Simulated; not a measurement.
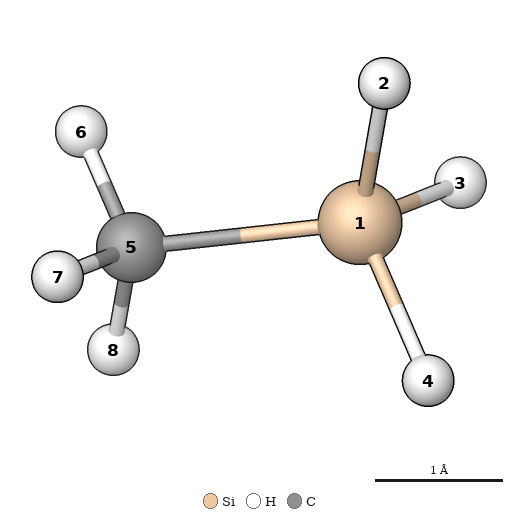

Numbered structure. Computed geometry: PBE0-D4/def2-TZVP optimisation.

Estimate the angles H2–Si1–H3, H2–Si1–C5, Si1–C5–H6, H6–C5–H7.

```
    angle  degrees
H2–Si1–H3    108.2
H2–Si1–C5    110.7
Si1–C5–H6    110.8
 H6–C5–H7    108.1
```

Timing: the PBE0-D4/def2-TZVP relaxation behind this (8 atoms in its input) took 2.9 s of wall time on 4 threads of Arm Neoverse V2. The host was shared, and the program was a development build.
